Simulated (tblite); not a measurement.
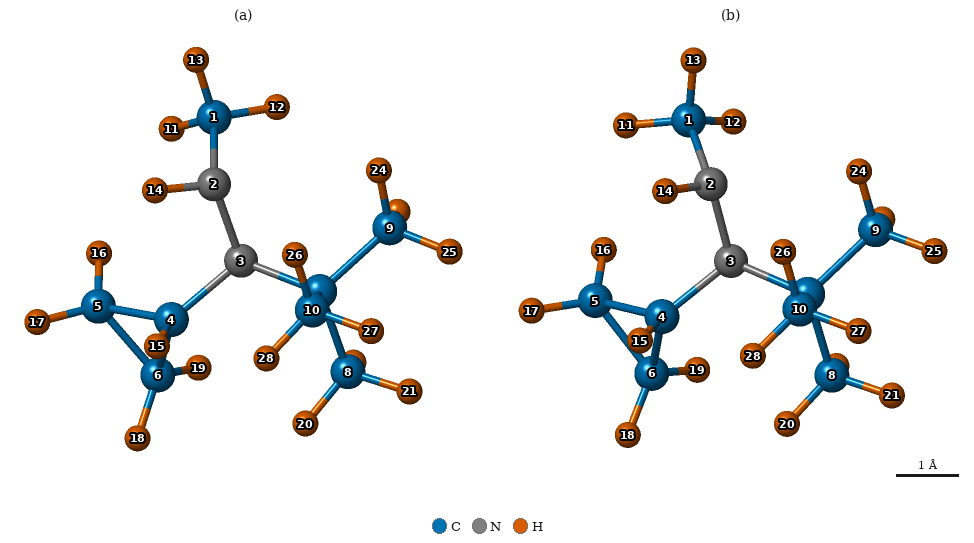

The structure of C₈H₁₈N₂ before (left) and after (right) a relaxation, at one scale.

A ball-and-stick model, seen at a tilt.

Theory: tblite, GFN2-xTB geometry optimisation, gas phase. 

Q: Summarise the run.

A: The energy falls by 24.1 kJ/mol in 107 geometry steps. The largest move after the best rigid fit is that of an H atom, 0.68 Å. Largest moves by element: H 0.68 Å, C 0.23 Å, N 0.16 Å. Some distances before and after: N–N 1.471 → 1.422 Å, C–N 1.471 → 1.431 Å, C–N 1.504 → 1.476 Å, C–H 1.111 → 1.086 Å. Bond angles that change, for instance: N–N–C 108.0° → 112.8°, N–C–C 109.9° → 106.5°, N–C–H 111.2° → 108.0°. Groups turn about N–N by about 20°. Cost: 0.85 s on 1 thread of Arm Neoverse V2 (shared host).
